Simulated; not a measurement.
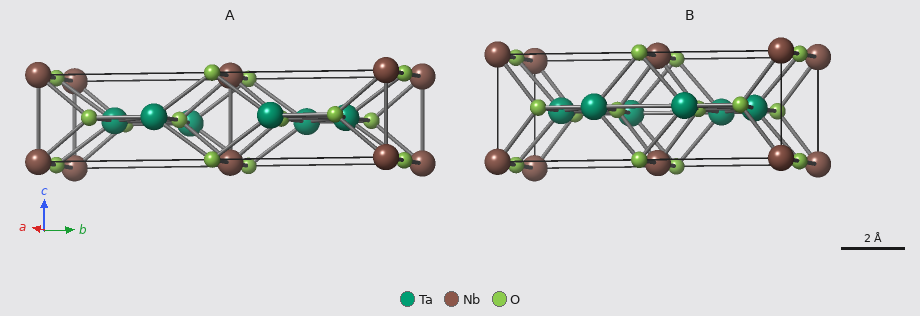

Two geometries of crystalline Ta₂NbO₃ (a generated structure, set up in Cmmm) (coarse preliminary run), drawn at one scale. One is the start of a relaxation, the other its converged end. Style: ball-and-stick. Shown: the conventional cell (2 times the calculation's cell), from a free direction. Lengths and directions refer to the drawn axes.

All numbers below come from an electronic-structure code, DFT PBE, scalar-relativistic, plane waves, PAW. Set-up: plane-wave cutoff 420 eV; k-point mesh 4 × 4 × 6; occupations gaussian; smearing width 0.1 eV; no spin polarisation; cell and atoms relaxed; force threshold 0.04 eV/Å; at most 70 steps.

Q: Which of the two is the end point?

A: Structure A is the relaxed one. Over 10 accepted moves (12 points after the start) the energy falls by 2.614 eV per cell of the calculation. Largest force component: 4.4 eV/Å at the start, 0.014 eV/Å at the end. Pressure: 15.23 GPa at the start and 0.05 GPa at the end. The SCF was repeated twice at an unchanged geometry on a basis and grid sized afresh for the cell, which shifted the energy by 0.183 eV per cell of the calculation at most. The largest moves relative to the cell, 0.093 Å, are those of Ta atoms. Largest moves by element: Ta 0.093 Å, O 0.039 Å. Nb stays in place. The volume changes by −2.3 %, with a 4.404 → 4.327 Å (−1.8 %), b 9.469 → 11.619 Å (+22.7 %), c 3.456 → 2.800 Å (−19.0 %). Some distances before and after: Ta–Ta 3.021 → 3.893 Å, Nb–Nb 3.456 → 2.800 Å, Ta–Ta 3.456 → 2.800 Å, O–Ta 1.869 → 2.162 Å. Bond angles that change, for instance: Ta–O–Ta 97.7° → 71.5°, Ta–O–Ta 82.3° → 108.5°, Nb–O–Nb 103.8° → 78.9°. The space group stays Cmmm (No. 65). Cost: 33 s on 1 thread of Intel(R) Xeon(R) 6975P-C (Granite Rapids), on a shared host, peak memory 0.42 GiB.
